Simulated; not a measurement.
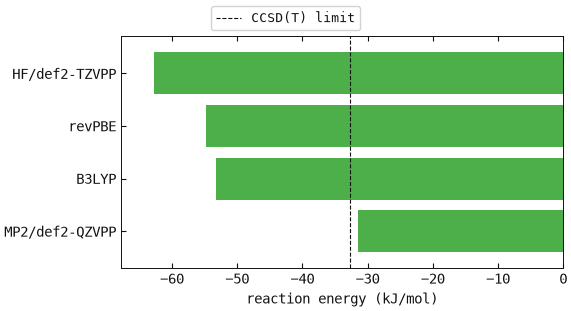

Electronic reaction energy of C₄H₆F₄ (CC(F)(CF)C(F)F) + H₂ ([H][H]) → C₃H₆F₂ (CC(F)CF) + CH₂F₂ (FCF) (SMILES in brackets) at several levels (functionals in def2-TZVPP unless a basis is named), isolated molecules at PBE0-D4 triple-zeta geometries, minima by their frequencies, no zero-point or thermal terms. The line is frozen-core CCSD(T) at the basis limit (MP2 extrapolated from triple and quadruple zeta, plus CCSD(T) less MP2 in a smaller set). The distance of MP2/def2-QZVPP to the limit includes basis error.

**What range do the values span, the line included?**

From −62.8 kJ/mol (HF/def2-TZVPP) to −31.5 kJ/mol (MP2/def2-QZVPP).

**Give the values.**

| level | kJ/mol | less CCSD(T) limit |
| --- | --- | --- |
| HF/def2-TZVPP | −62.8 | −30.1 |
| revPBE | −54.8 | −22.0 |
| B3LYP | −53.3 | −20.5 |
| MP2/def2-QZVPP | −31.5 | 1.3 |
| CCSD(T) limit | −32.7 | 0.0 |

Caveats: one conformer of each flexible molecule.
